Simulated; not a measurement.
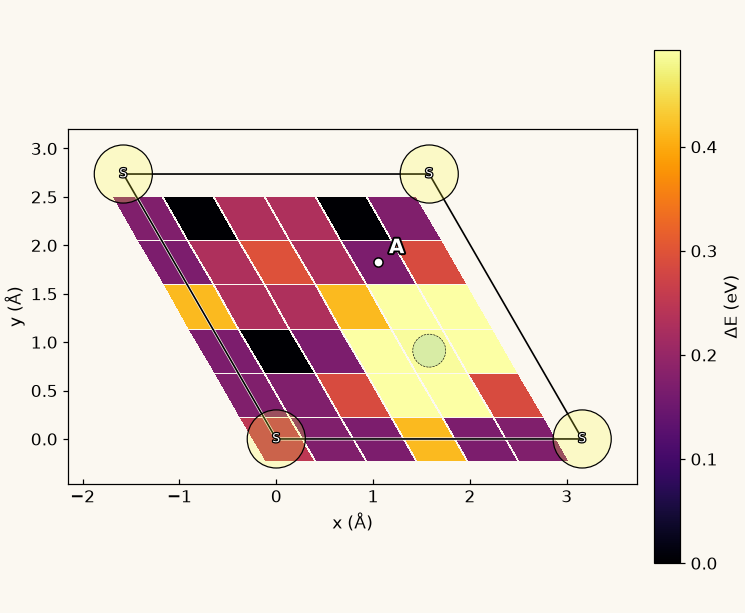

H on a two-dimensional sheet of WS₂ of the 1H type (3 atoms of substrate and one adsorbate in a 1 × 1 cell). 
- H is moved over the surface cell; relaxed at each place: the height of the adsorbate's atoms; substrate rigid; the origin of the map has the adsorbate above S2.
- Places are given modulo a cell vector. The map is drawn in real space over the plane of the surface.
- The grid has 6 × 6 points; 10 points were computed and 26 follow by symmetry.
- All energies are given in eV relative to the lowest grid point.
- Energies and slopes of some neighbouring points disagree (a jump in structure or state, or too coarse a mesh). At some places the adsorbate sinks to or below the level of the top layer. The magnetic moment jumps between some neighbouring points. With one adsorbate in each 1 × 1 cell, its nearest image is 3.2 Å away, so neighbouring adsorbates interact.
- Method: DFT PBE+D3(BJ), scalar-relativistic, plane waves, PAW. Settings: cutoff 420 eV, k-mesh 9×9×1, gaussian smearing 0.05 eV, spin-polarised.

The picture shows one coloured cell a grid point, labelled circles for the atoms of the top layer and small ones for the second layer, the outline of one cell of the plane, the point A.

### Which way does the force act at A, and how strong is it?

A, at (4/6, 4/6) of the cell vectors, is not a stationary point. The computed force is 0.67 eV/Å in the plane, pointing up in the picture (components −0.25 and 0.62 eV/Å).

PAW datasets: the set soft_1.

The run behind this (4 atoms in its input) took 28 min (wall time) on one thread of Arm Neoverse V1. The command was `dft run input.yaml --threads 1 --pin off --max-ram 3072MiB --backend cpu --events-out ev --progress --plain --runs-dir out`. The host was shared with other jobs. The program was a development build.
